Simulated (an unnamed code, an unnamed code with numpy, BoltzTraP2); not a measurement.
# Band extrema and thermoelectric coefficients of TlZnCl3 (invented, perovskite type), part 2 of 3

Wanted: the gap, valleys, effective masses and constant-relaxation-time transport of TlZnCl3 (invented, perovskite type).

unnamed code; DFT LDA, scalar-relativistic, plane waves, PAW.

So far, gap on the ground-state mesh (eV): step 2 (a first look on a coarse mesh) 0.927; step 3 (relaxing cell and atoms, k-mesh 6×6×6, smearing width 0.02 eV) 1.58. The relaxed cell has a = 4.774 Å (conventional setting).

## (6) Bands over the whole zone

A mesh of 10×10×10 points at fixed density shows where the extrema lie and feeds the interpolation.

Input file input.yaml:

```yaml
crystal:
  lattice:
    - [4.7740275097, 0.0, 0.0]
    - [0.0, 4.7740275097, 0.0]
    - [0.0, 0.0, 4.7740275097]
  atoms:
    - { symbol: Tl, position: [0.0, 0.0, 0.0] }
    - { symbol: Zn, position: [0.5, 0.5, 0.5] }
    - { symbol: Cl, position: [0.5, 0.5, 0.0] }
    - { symbol: Cl, position: [0.5, 0.0, 0.5] }
    - { symbol: Cl, position: [0.0, 0.5, 0.5] }
kpoints:
  mp_grid: { grid: [6, 6, 6] }
  band_path:
    path:
      - [[0.0, 0.0, 0.0], [0.0, 0.5, 0.0], [0.5, 0.5, 0.0], [0.0, 0.0, 0.0], [0.5, 0.5, 0.5], [0.0, 0.5, 0.0]]
      - [[0.5, 0.5, 0.5], [0.5, 0.5, 0.0]]
    npoints: 8
hamiltonian:
  xc: lda
scf:
  occupations: { method: gaussian, width: 0.01 }
  n_extra_bands: 11
output:
  eigenvalues: true
  boltztrap: { nscf_kmesh: [10, 10, 10] }
checkpoint:
  read: start.run
  write: ck
  compress: false
  write_wavefunctions: false
  write_every: 100000
```

Run with:

```sh
dft run input.yaml --threads 4 --pin off --max-ram 9216MiB --backend cpu --events-out ev --progress --plain --runs-dir out
```

Numbers of over 12 decimals in the logs are rounded to 6 here.

Output:

```text
[...]
Crystal: 5 atoms, lattice volume = 108.806 Å³
Basis set: ecut = 420 eV, 2103 PW (Γ)
Bands: 34, of which v1, the nominal top of the filled ones, is band 23 counted from 1 (22 counted from 0)
Symmetry: 48 space group operations
[...]
k-points: 20 of 216
[...]
SCF iter   3: F=-17530.032173 eV  HF=-17530.032173 eV  |F-HF|=1.09e-10  |Δ(HF+E_count)|=  1.56e-10  Δρ=3.18e-7  dr2=1.23e-10  ethr=1.02e-12  ⟨swp⟩=1.0  Hψ=1643  notcnv=0
SCF 1 converged in 3 iterations: F = -17530.032173 eV  dr2 = 1.23e-10
[...]
NSCF: frozen V_eff on 50 k-points
[...]
SCF converged after 3 iterations
Free energy (F): -17530.032173 eV
[...]
Internal energy: -17530.032173 eV  (E = F + TS)
E sigma→0 (E₀):  -17530.032173 eV
Fermi energy:    5.593450 eV
[...]
--- Band table (eV; the first three rows and the last of 20) ---
  k-point 0: bands = [... 19 lower, 3.7663, 3.9526, 3.9526, 3.9526, 6.3835, 11.9693, 11.9693, 11.9693, ... 7 higher]
  k-point 1: bands = [... 19 lower, 3.7156, 3.8959, 3.9316, 3.9316, 7.1082, 10.7521, 11.5203, 11.5203, ... 7 higher]
  k-point 2: bands = [... 19 lower, 3.6189, 3.9879, 3.9879, 4.3248, 8.5484, 9.3879, 10.9625, 10.9625, ... 7 higher]
  k-point 19: bands = [... 19 lower, 4.7235, 4.7235, 4.8034, 4.8034, 11.1627, 11.1627, 11.1627, 11.6788, ... 7 higher]
```

Wall time 1.3 s (4 threads of AMD EPYC 9R45, shared host); peak memory 0.49 GiB; 4.5 s of CPU time.

The electronic bands at the labelled points (eV, zero at the Fermi level of the run; v1 is the highest filled band, c1 the lowest empty one):

| point | v4 | v3 | v2 | v1 | c1 | c2 | c3 | c4 |
| --- | --- | --- | --- | --- | --- | --- | --- | --- |
| Γ | -1.83 | -1.64 | -1.64 | -1.64 | 0.79 | 6.38 | 6.38 | 6.38 |
| X | -2.02 | -1.57 | -1.57 | -0.86 | 2.99 | 4.14 | 5.15 | 5.15 |
| M | -2.04 | -1.24 | -0.85 | -0.81 | 4.04 | 4.76 | 4.76 | 6.13 |
| Γ | -1.83 | -1.64 | -1.64 | -1.64 | 0.79 | 6.38 | 6.38 | 6.38 |
| R | -0.87 | -0.87 | -0.79 | -0.79 | 5.57 | 5.57 | 5.57 | 6.08 |
| X | -2.02 | -1.57 | -1.57 | -0.86 | 2.99 | 4.14 | 5.15 | 5.15 |
| jump to R | -0.87 | -0.87 | -0.79 | -0.79 | 5.57 | 5.57 | 5.57 | 6.08 |
| M | -2.04 | -1.24 | -0.85 | -0.81 | 4.04 | 4.76 | 4.76 | 6.13 |

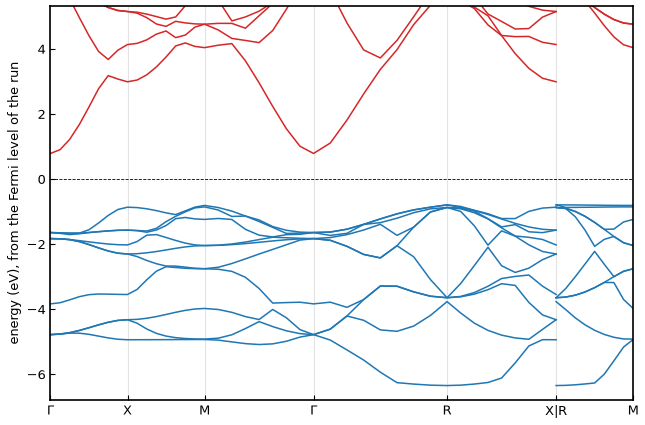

Electronic bands along the path; lines of filled and empty bands in two colours.

On this path the gap is indirect, 1.58 eV, with the valence top at R and the conduction bottom at Γ. The least direct gap is 2.43 eV.

## (7) Effective masses

The curvature is taken from levels at small steps around each extremum, in 13 directions and at two step lengths.

input.yaml, the sections that differ from step 6:

```yaml
kpoints:
  mp_grid: { grid: [6, 6, 6] }
output:
  eigenvalues: true
  eigenstates:
    kpoints:
      - [0.0, 0.0, 0.0]
      - [0.006078481, 0.0, 0.0]
      - [0.0, 0.006078481, 0.0]
      - [0.0, 0.0, 0.006078481]
      - [0.004298135, 0.004298135, 0.0]
      - [0.004298135, -0.004298135, 0.0]
      - [0.004298135, 0.0, 0.004298135]
      - [0.004298135, 0.0, -0.004298135]
      [... 151 more points cut here ...]
# crystal, hamiltonian, scf, checkpoint: as in step 6
```

Output:

```text
[...]
Crystal: 5 atoms, lattice volume = 108.806 Å³
Basis set: ecut = 420 eV, 2103 PW (Γ)
Bands: 34, of which v1, the nominal top of the filled ones, is band 23 counted from 1 (22 counted from 0)
Symmetry: 48 space group operations
[...]
k-points: 20 of 216
[...]
SCF iter   3: F=-17530.032173 eV  HF=-17530.032173 eV  |F-HF|=1.09e-10  |Δ(HF+E_count)|=  1.56e-10  Δρ=3.18e-7  dr2=1.23e-10  ethr=1.02e-12  ⟨swp⟩=1.0  Hψ=1643  notcnv=0
SCF 1 converged in 3 iterations: F = -17530.032173 eV  dr2 = 1.23e-10
[...]
SCF converged after 3 iterations
Free energy (F): -17530.032173 eV
[...]
Internal energy: -17530.032173 eV  (E = F + TS)
E sigma→0 (E₀):  -17530.032173 eV
Fermi energy:    5.593450 eV
[...]
--- Band table (eV; the first three rows and the last of 20) ---
  k-point 0: bands = [... 19 lower, 3.7663, 3.9526, 3.9526, 3.9526, 6.3835, 11.9693, 11.9693, 11.9693, ... 7 higher]
  k-point 1: bands = [... 19 lower, 3.7156, 3.8959, 3.9316, 3.9316, 7.1082, 10.7521, 11.5203, 11.5203, ... 7 higher]
  k-point 2: bands = [... 19 lower, 3.6189, 3.9879, 3.9879, 4.3248, 8.5484, 9.3879, 10.9625, 10.9625, ... 7 higher]
  k-point 19: bands = [... 19 lower, 4.7235, 4.7235, 4.8034, 4.8034, 11.1627, 11.1627, 11.1627, 11.6788, ... 7 higher]
```

The job ended after 1.9 s (4 threads; peak memory 0.62 GiB; 7 s of CPU time).

Numbers from this step:

```
gap                             : 1.580 eV
least direct gap at the extrema : 2.431 eV
```

Principal masses from central differences at 0.008 and 0.03 1/Å; none where several bands meet, where no mass tensor could be fitted or where the gap at the point is too small for a parabola. Band extrema:

| band | point | k1 | k2 | k3 | valleys in the zone | degeneracy | E - E_VBM (eV) | direct gap there (eV) | m1 (m_e) | m2 (m_e) | m3 (m_e) | DOS mass of one valley (m_e) | conductivity mass (m_e) | non-parabolicity (1/eV) |
| --- | --- | --- | --- | --- | --- | --- | --- | --- | --- | --- | --- | --- | --- | --- |
| conduction | Γ | 0 | 0 | 0 | 1 | 1 | 1.58 | 2.431 | 0.216 | 0.216 | 0.216 | 0.216 | 0.216 | - |
| valence | R | -0.5 | -0.5 | -0.5 | 1 | 2 | 0 | 6.359 | - | - | - | - | - | - |
| valence | X | 0 | 0 | -0.5 | 3 | 1 | -0.0718 | 3.854 | 0.354 | 2.03 | 2.03 | 1.13 | 0.787 | - |

Cartesian directions of the cell. Directional masses, by row:

| band | point | branch from the edge | offset from the edge (eV) | m along 100 (m_e) | m along 010 (m_e) | m along 001 (m_e) | m along 110 (m_e) | m along 101 (m_e) | m along 011 (m_e) | m along 111 (m_e) |
| --- | --- | --- | --- | --- | --- | --- | --- | --- | --- | --- |
| conduction | Γ | 1 | 0 | 0.216 | 0.216 | 0.216 | 0.216 | 0.216 | 0.216 | 0.216 |
| valence | R | 1 | 0 | 37 | 37 | 37 | 1.04 | 1.04 | 1.04 | 0.529 |
| valence | R | 2 | 0 | 0.266 | 0.266 | 0.266 | 0.354 | 0.354 | 0.354 | 0.529 |
| valence | R | 3 | 0.0799 | - | - | - | 2.4 | 2.4 | 2.4 | 1.77 |
| valence | X | 1 | 0 | 2.03 | 2.03 | 0.353 | 2.01 | 0.602 | 0.602 | 0.791 |

The band alignment (eV, zero at the valence-band maximum):

|  | energy (eV) |
| --- | --- |
| conduction Γ | 1.58 |
| valence R | 0.00 |
| valence R | 0.00 |
| valence R | -0.08 |
| valence X | -0.07 |

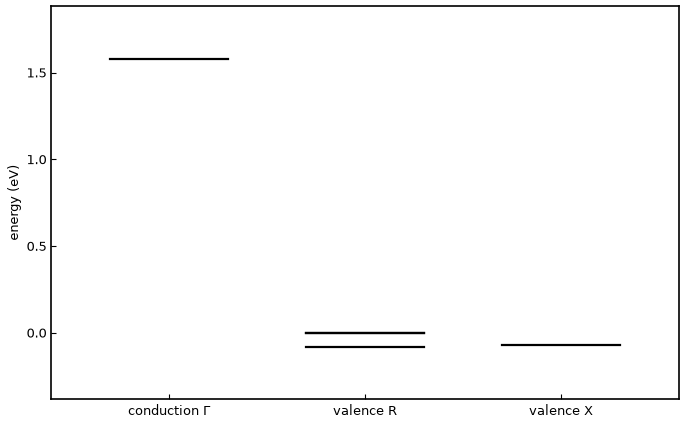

Band alignment.

The refined gap is 1.580 eV, within a few meV of the value on the ground-state mesh. Spin–orbit coupling is left out, and with these heavy atoms it can move the edges and change the masses.

## (8) Transport from the interpolated bands

Boltzmann transport with one relaxation time: doping only moves the chemical potential, and τ drops out of the Seebeck and Hall coefficients.

This step: DFT LDA, scalar-relativistic, plane waves, PAW (unnamed code with numpy post-processing).

This step gave:

```yaml
hole_density_of_states_mass_at_300_k: 5.05 m_e, all valleys
electron_density_of_states_mass_at_300_k: 0.215 m_e, all valleys; rough where light
gap_used: 1.580 eV
```

Rigid bands, constant relaxation time; rows that the mesh does not resolve are left out; x, y and z agree. Transport, by row, the first 40 of 45 rows:

| T (K) | doping (cm^-3, + holes) | mu - E_VBM (eV) | S x (uV/K) | sigma/tau x (1/(Ω m s)) | kappa_e/tau x (W/(m K s)) | S² sigma/tau x (W/(m K² s)) | R_H, B along z (cm³/C) | Lorenz number (1e-8 V²/K²) | conductivity mass (m_e) | minority/majority carriers | mean S with tau ~ 1/DOS (uV/K) |
| --- | --- | --- | --- | --- | --- | --- | --- | --- | --- | --- | --- |
| 300 | -1.00e21 | 2.795 | -9.5 | 7.29e19 | 5.51e14 | 6.56e9 | -0.00621 | 2.52 | 0.387 | 3.10e-48 | -4.7 |
| 300 | -3.00e20 | 2.209 | -18.3 | 2.78e19 | 2.06e14 | 9.25e9 | -0.0209 | 2.48 | 0.305 | 7.30e-38 | -5.1 |
| 300 | -1.00e20 | 1.907 | -32 | 1.07e19 | 7.72e13 | 1.09e10 | -0.0625 | 2.41 | 0.264 | 2.60e-32 | -17 |
| 300 | -3.00e19 | 1.732 | -68 | 3.52e18 | 2.39e13 | 1.62e10 | -0.208 | 2.27 | 0.24 | 7.50e-29 | -43.6 |
| 300 | -3.00e18 | 1.595 | -209.7 | 3.76e17 | 2.19e12 | 1.65e10 | -2.08 | 1.94 | 0.225 | 1.50e-25 | -168.5 |
| 300 | -1.00e18 | 1.56 | -297.8 | 1.26e17 | 7.17e11 | 1.12e10 | -6.26 | 1.89 | 0.223 | 1.80e-24 | -252.8 |
| 300 | -1.00e17 | 1.497 | -493 | 1.27e16 | 7.10e10 | 3.08e9 | -62.5 | 1.87 | 0.222 | 2.00e-22 | -446.2 |
| 300 | 1.00e17 | 0.2056 | 905.9 | 2.94e15 | 1.83e10 | 2.42e9 | 42.6 | 2.07 | 0.957 | 2.00e-22 | 826.2 |
| 300 | 1.00e18 | 0.1461 | 707.6 | 2.94e16 | 1.83e11 | 1.47e10 | 4.26 | 2.07 | 0.957 | 2.00e-24 | 627.8 |
| 300 | 3.00e18 | 0.1176 | 613 | 8.83e16 | 5.48e11 | 3.32e10 | 1.42 | 2.07 | 0.958 | 2.30e-25 | 533.3 |
| 300 | 1.00e19 | 0.0863 | 509.6 | 2.94e17 | 1.83e12 | 7.63e10 | 0.425 | 2.07 | 0.959 | 2.00e-26 | 429.9 |
| 300 | 3.00e19 | 0.0574 | 416 | 8.78e17 | 5.47e12 | 1.52e11 | 0.141 | 2.08 | 0.963 | 2.20e-27 | 336.3 |
| 300 | 1.00e20 | 0.0244 | 315.9 | 2.89e18 | 1.82e13 | 2.88e11 | 0.0418 | 2.1 | 0.976 | 1.80e-28 | 236.1 |
| 300 | 3.00e20 | -0.0089 | 231.2 | 8.35e18 | 5.38e13 | 4.47e11 | 0.0134 | 2.15 | 1.01 | 1.70e-29 | 151.3 |
| 300 | 1.00e21 | -0.054 | 155.3 | 2.55e19 | 1.65e14 | 6.15e11 | 0.00369 | 2.16 | 1.11 | 8.80e-31 | 83.6 |
| 600 | -3.00e20 | 2.204 | -34.3 | 2.78e19 | 3.98e14 | 3.27e10 | -0.0207 | 2.39 | 0.304 | 1.00e-18 | -12.4 |
| 600 | -1.00e20 | 1.9 | -64.5 | 1.06e19 | 1.45e14 | 4.40e10 | -0.0625 | 2.28 | 0.266 | 1.10e-15 | -39.9 |
| 600 | -3.00e19 | 1.717 | -124.1 | 3.44e18 | 4.30e13 | 5.31e10 | -0.208 | 2.08 | 0.245 | 1.30e-13 | -87.1 |
| 600 | -1.00e19 | 1.619 | -200.1 | 1.19e18 | 1.38e13 | 4.75e10 | -0.625 | 1.94 | 0.237 | 2.60e-12 | -157.3 |
| 600 | -3.00e18 | 1.54 | -296.2 | 3.61e17 | 4.07e12 | 3.17e10 | -2.08 | 1.88 | 0.234 | 4.00e-11 | -250.2 |
| 600 | -1.00e18 | 1.479 | -388.6 | 1.21e17 | 1.35e12 | 1.83e10 | -6.25 | 1.86 | 0.233 | 3.90e-10 | -341.4 |
| 600 | -1.00e17 | 1.358 | -585.9 | 1.21e16 | 1.34e11 | 4.16e9 | -62.5 | 1.85 | 0.233 | 4.10e-8 | -538.1 |
| 600 | 1.00e17 | 0.4778 | 1016 | 2.44e15 | 2.41e10 | 2.51e9 | 40.7 | 1.65 | 1.16 | 4.10e-8 | 945.4 |
| 600 | 1.00e18 | 0.3588 | 817.2 | 2.44e16 | 2.41e11 | 1.63e10 | 4.07 | 1.65 | 1.16 | 4.10e-10 | 747.1 |
| 600 | 3.00e18 | 0.3019 | 722.6 | 7.31e16 | 7.24e11 | 3.82e10 | 1.36 | 1.65 | 1.16 | 4.50e-11 | 652.5 |
| 600 | 1.00e19 | 0.2396 | 618.9 | 2.44e17 | 2.41e12 | 9.33e10 | 0.407 | 1.65 | 1.16 | 4.10e-12 | 548.9 |
| 600 | 3.00e19 | 0.1825 | 524.5 | 7.30e17 | 7.23e12 | 2.01e11 | 0.136 | 1.65 | 1.16 | 4.50e-13 | 454.7 |
| 600 | 1.00e20 | 0.1193 | 421.6 | 2.42e18 | 2.40e13 | 4.31e11 | 0.0406 | 1.65 | 1.16 | 4.00e-14 | 352.7 |
| 600 | 3.00e20 | 0.0598 | 329.1 | 7.20e18 | 7.11e13 | 7.80e11 | 0.0135 | 1.65 | 1.17 | 4.20e-15 | 262.8 |
| 600 | 1.00e21 | -0.0115 | 231.7 | 2.33e19 | 2.28e14 | 1.25e12 | 0.00402 | 1.63 | 1.21 | 3.20e-16 | 174.6 |
| 900 | -3.00e20 | 2.197 | -51.1 | 2.76e19 | 5.77e14 | 7.20e10 | -0.0208 | 2.33 | 0.306 | 3.50e-12 | -21.3 |
| 900 | -1.00e20 | 1.887 | -93.8 | 1.04e19 | 2.03e14 | 9.17e10 | -0.0626 | 2.17 | 0.27 | 5.70e-10 | -60.4 |
| 900 | -3.00e19 | 1.69 | -167.1 | 3.35e18 | 5.99e13 | 9.37e10 | -0.209 | 1.98 | 0.252 | 2.40e-8 | -124.2 |
| 900 | -1.00e19 | 1.571 | -250.5 | 1.15e18 | 1.96e13 | 7.20e10 | -0.627 | 1.9 | 0.246 | 3.30e-7 | -203.6 |
| 900 | -3.00e18 | 1.466 | -349.9 | 3.48e17 | 5.81e12 | 4.25e10 | -2.09 | 1.86 | 0.243 | 4.40e-6 | -301.2 |
| 900 | -1.00e18 | 1.377 | -443.3 | 1.16e17 | 1.94e12 | 2.28e10 | -6.27 | 1.85 | 0.243 | 4.10e-5 | -394 |
| 900 | -1.00e17 | 1.197 | -639.1 | 1.17e16 | 2.32e11 | 4.77e9 | -62.3 | 2.21 | 0.242 | 0.0042 | -591.2 |
| 900 | 1.00e17 | 0.7716 | 1014 | 2.22e15 | 2.30e11 | 2.28e9 | 34.4 | 11.5 | 1.27 | 0.0042 | -567.3 |
| 900 | 1.00e18 | 0.5934 | 862.7 | 2.16e16 | 2.87e11 | 1.61e10 | 4.36 | 1.47 | 1.3 | 4.20e-5 | 747.5 |
| 900 | 3.00e18 | 0.5081 | 768.4 | 6.49e16 | 8.05e11 | 3.83e10 | 1.46 | 1.38 | 1.3 | 4.70e-6 | 709.1 |

Mean of the diagonal. Seebeck coefficient against p-type doping:

| p-type doping (cm^-3) | 300 K (μV/K) | 600 K (μV/K) | 900 K (μV/K) |
| --- | --- | --- | --- |
| 1.0e17 | 906 | 1016 | 1014 |
| 1.0e18 | 708 | 817 | 863 |
| 3.0e18 | 613 | 723 | 768 |
| 1.0e19 | 510 | 619 | 665 |
| 3.0e19 | 416 | 524 | 570 |
| 1.0e20 | 316 | 422 | 467 |
| 3.0e20 | 231 | 329 | 373 |
| 1.0e21 | 155 | 232 | 271 |

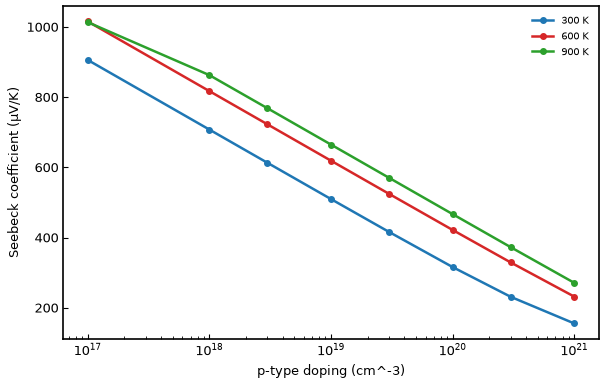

Seebeck coefficient, plotted against p-type doping.

The density of states has structure finer than the step of the table below, so its rows give means over 0.25 eV, whole bins alone (the curve runs from -1.5 to 3.08 eV). Peaks (eV: height): -1.220: 8.28, -0.940: 11.0, -0.880: 11.4, -0.600: 11.0, -0.520: 9.76, -0.320: 9.36.

Table of density of states by energy, zero at the valence-band maximum; means over each step:

| energy (eV) | density of states (states/eV/cell) |
| --- | --- |
| -1.25 | 5.53 |
| -1.00 | 8.11 |
| -0.75 | 9.08 |
| -0.50 | 8.74 |
| -0.25 | 7.06 |
| 0.00 | 1.46 |
| 0.25 | 0 |
| 0.50 | 0 |
| 0.75 | 0 |
| 1.00 | 0 |
| 1.25 | 0 |
| 1.50 | 0.00176 |
| 1.75 | 0.0343 |
| 2.00 | 0.0656 |
| 2.25 | 0.0960 |
| 2.50 | 0.130 |
| 2.75 | 0.166 |

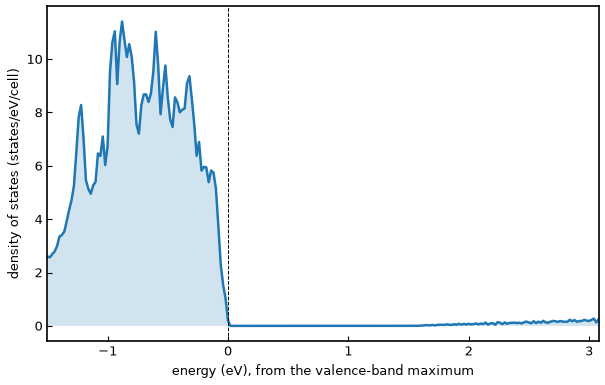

Density of states, plotted against energy.

Settings: bands on 10×10×10 points, 416 star functions (5 a point), sums on 70×70×70; no shift of the gap.

The thermal density-of-states mass of electrons, 0.21 mₑ, agrees with 0.22 mₑ from the curvature and the valley count.

[end of part 2 of 3]

[Launcher and loader lines and one remark on files are left out of these logs.]

[Logs are printed without paths, hosts, clocks, repeated set-up lines and the standing remarks that a program may print on its own settings, such as how far it seeks lower states.]

[Hosts, paths, dates, database ids (printed as entryN), source tags and the programs' standing remarks are cut or masked in the printed files.]
